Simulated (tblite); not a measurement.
# GFN2-xTB run of C3H6Si (SMILES C#CC[SiH3])

What is the energy change on altering one bond length of C3H6Si at GFN2-xTB? 

Program for the calculation: tblite 0.8.0.

11 further runs of the same task are left out: 11 set aside as unsound or not needed.

**1. Starting point**

The species is C3H6Si (10 atoms), meant as a singlet with charge 0. As SMILES, `C#CC[SiH3]`. The coordinates come from a GFN2-xTB relaxation.

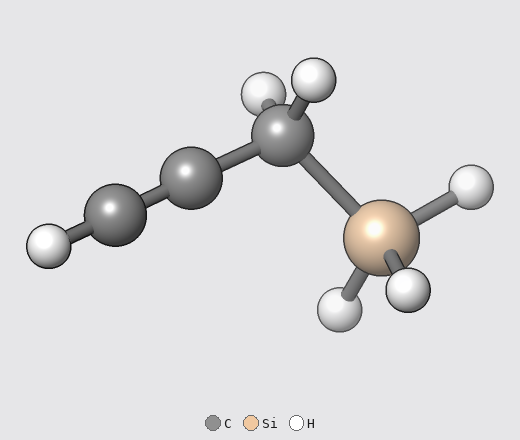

The structure, seen from a chosen angle (carbon grey, silicon light orange, hydrogen white).

**2. Energy and forces at GFN2-xTB**

xtb_job.py

```python
# GFN2-xTB energy and gradient with ASE
import json
import numpy as np
from ase import Atoms
from ase.units import Bohr
from tblite.ase import TBLite
from ase.units import Debye

mol = Atoms(["C", "C", "C", "Si", "H", "H", "H", "H", "H", "H"], positions=Bohr * np.array([
    [-2.549864, 2.422856, -2.799969],
    [-0.753944, 1.635218, -1.671519],
    [1.385018, 0.631433, -0.317890],
    [0.405913, -1.996458, 1.961498],
    [-4.105827, 3.152290, -3.786255],
    [2.758698, -0.089138, -1.681705],
    [2.297302, 2.166042, 0.720760],
    [-0.752999, -4.057053, 0.529501],
    [-1.381900, -0.979048, 3.807817],
    [2.697622, -2.886122, 3.237724],
]))
start = mol.get_positions()

mol.calc = TBLite(
    method="GFN2-xTB",
    charge=0,
    accuracy=0.1,
    spin_polarization=1.0,
    verbosity=0,
)
print(f"E: {mol.get_potential_energy():.6f} eV")
print(f"Dipole: {np.linalg.norm(mol.get_dipole_moment()) / Debye:.4f} D")
for a, q in zip(mol, mol.get_charges()):
    print(f"{a.symbol}{a.index + 1} {q:+.4f}")
print("Forces (eV/angstrom):")
for a, F in zip(mol, mol.get_forces()):
    print(f"{a.symbol:<2} {F[0]:11.6f} {F[1]:11.6f} {F[2]:11.6f}")
json.dump(dict(energy=mol.get_potential_energy(), forces=mol.get_forces().tolist(), dipole=mol.get_dipole_moment().tolist(), charges=mol.get_charges().tolist(),
               symbols=mol.get_chemical_symbols(), start=start.tolist(), final=mol.positions.tolist()), open("results.json", "w"))
```

Started as:

```bash
$ python xtb_job.py
```

Standard output:

```text
E: -302.861066 eV
Dipole: 0.7274 D
C1 -0.1276
C2 -0.0357
C3 -0.1327
Si4 +0.4525
H5 +0.0634
H6 +0.0357
H7 +0.0358
H8 -0.0944
H9 -0.0944
H10 -0.1027
Forces (eV/angstrom):
C     0.000697    0.012986    0.015333
C    -0.000106   -0.015148   -0.022200
C     0.006273    0.006876    0.007979
Si    0.004609   -0.000844    0.002357
H    -0.003503   -0.002072   -0.004264
H    -0.001907    0.000090    0.001627
H    -0.000856   -0.001725    0.000560
H    -0.002222   -0.000844   -0.000043
H    -0.002736   -0.000295    0.000147
H    -0.000249    0.000976   -0.001496
```

Wall time 0.59 s (1 thread of Intel Xeon at 2.50GHz (Skylake/Cascade Lake), shared host).

**3. The distorted shape at the same level**

xtb_job.py

```python
import json
import numpy as np
from tblite.interface import Calculator

symbols = ["C", "C", "C", "Si", "H", "H", "H", "H", "H", "H"]
numbers = np.array([6, 6, 6, 14, 1, 1, 1, 1, 1, 1])
positions = np.array([  # bohr
    [-1.622712, 4.071373, -1.654344],
    [0.173209, 3.283736, -0.525894],
    [2.312171, 2.279951, 0.827736],
    [1.333066, -0.347940, 3.107124],
    [-3.178674, 4.800808, -2.640630],
    [3.685850, 1.559379, -0.536079],
    [3.224455, 3.814560, 1.866386],
    [-0.752999, -4.057053, 0.529501],
    [-0.454747, 0.669469, 4.953443],
    [3.624774, -1.237604, 4.383350],
])

calculator = Calculator("GFN2-xTB", numbers, positions, charge=0, uhf=0)
calculator.set("accuracy", 0.1)
calculator.add("spin-polarization", 1.0)
result = calculator.singlepoint()

print(f"E(total): {result.get('energy') * 627.5095:.8f} kcal/mol")
eps = np.atleast_2d(result.get("orbital-energies")) * 27.211386
occ = np.atleast_2d(result.get("orbital-occupations"))
filled = occ.sum(axis=0) if eps.shape[0] == 1 else occ[0]
homo = np.nonzero(filled > 0.5)[0].max()
print(f"HOMO {eps[0, homo]:.4f} eV")
if homo + 1 < eps.shape[1]:
    print(f"LUMO {eps[0, homo + 1]:.4f} eV, gap {eps[0, homo + 1] - eps[0, homo]:.4f} eV")
mu = result.get("dipole") * 2.541746
print(f"Dipole moment: {np.linalg.norm(mu):.4f} D, components " + " ".join(f"{c:.4f}" for c in mu))
q = result.get("charges")
g = result.get("gradient")
print("atom     charge      dE/dx        dE/dy        dE/dz   (Eh/bohr)")
for i, s in enumerate(symbols):
    print(f"{s:<2}{i + 1:<3} {q[i]:9.4f} {g[i, 0]:12.7f} {g[i, 1]:12.7f} {g[i, 2]:12.7f}")
print(f"gradient norm {np.linalg.norm(g):.6f} Eh/bohr")
out = {k: np.asarray(result.get(k)).tolist() for k in ("energy", "gradient", "charges", "dipole", "orbital-energies", "orbital-occupations")}
out.update(symbols=symbols, positions=(positions * 0.529177210903).tolist())
json.dump(out, open("results.json", "w"))
```

Started as:

```bash
$ python xtb_job.py
```

Standard output:

```text
------------------------------------------------------------
  cycle        total energy    energy error   density error
------------------------------------------------------------
      1     -10.80468017272  -1.1027256E+01   2.1362728E-01
      2     -10.91654173176  -1.1186156E-01   1.5672747E-01
      3     -11.00483676458  -8.8295033E-02   8.2906057E-02
      4     -10.92075791717   8.4078847E-02   1.1062260E-01
      5     -11.01296087032  -9.2202953E-02   5.4959400E-02
      6     -11.02850306973  -1.5542199E-02   1.9265790E-02
      7     -11.02976715634  -1.2640866E-03   1.0165287E-02
      8     -11.03078006090  -1.0129046E-03   2.0509183E-03
      9     -11.03079771735  -1.7656450E-05   6.8000795E-04
     10     -11.03079428287   3.4344859E-06   6.0329685E-04
     11     -11.03079780508  -3.5222078E-06   1.8736762E-04
     12     -11.03079818275  -3.7767422E-07   5.6463086E-05
     13     -11.03079818440  -1.6469262E-09   2.5683736E-05
     14     -11.03079818481  -4.0943426E-10   1.3159767E-05
     15     -11.03079818470   1.0645351E-10   4.0493996E-06
     16     -11.03079818479  -9.3605124E-11   2.7928346E-06
     17     -11.03079818484  -4.7648996E-11   6.3346378E-07
------------------------------------------------------------

 total:                                   0.030 sec
E(total): -6921.93065357 kcal/mol
HOMO -9.6999 eV
LUMO -7.7937 eV, gap 1.9061 eV
Dipole moment: 3.4382 D, components 1.7895 2.2557 1.8790
atom     charge      dE/dx        dE/dy        dE/dz   (Eh/bohr)
C 1     -0.1183   -0.0009890   -0.0004011   -0.0009724
C 2     -0.0341    0.0024076   -0.0007030    0.0020446
C 3     -0.1251    0.0016239    0.0057895    0.0024256
Si4      0.4865    0.0114905    0.0202104    0.0159524
H 5      0.0730   -0.0000232    0.0001429    0.0000962
H 6      0.0503   -0.0000927   -0.0002082    0.0004654
H 7      0.0491   -0.0002423    0.0001340   -0.0017239
H 8     -0.2608   -0.0189492   -0.0333231   -0.0231392
H 9     -0.0557    0.0033720    0.0038373    0.0023960
H 10    -0.0650    0.0014023    0.0045213    0.0024555
gradient norm 0.054020 Eh/bohr
```

Run time: 0.49 s. Hardware: 1 thread of Intel Xeon at 2.50GHz (Skylake/Cascade Lake), shared host.

**4. Outcome**

Level: GFN2-xTB.

| quantity | value |
| --- | --- |
| first shape: total energy | -11.12994 Eh |
| first shape: dipole moment | 0.73 D |
| first shape: largest force on an atom | 0.027 eV/Å |
| distorted shape: total energy | -11.03080 Eh |
| distorted shape: dipole moment | 3.44 D |
| distorted shape: HOMO energy | -9.70 eV |
| distorted shape: LUMO energy | -7.79 eV |
| distorted shape: HOMO–LUMO gap | 1.91 eV |
| distorted shape: largest force on an atom | 2.302 eV/Å |
| energy change with the Si4–H8 bond stretched from 1.463 to 2.633 Å | 2.698 eV |

What this shows: With the Si4–H8 bond stretched from 1.463 to 2.633 Å the energy rises by 2.70 eV (260 kJ/mol). Mulliken charges (first shape) run from -0.13 on C3 to +0.45 on Si4. Mulliken charges (distorted shape) run from -0.26 on H8 to +0.49 on Si4.
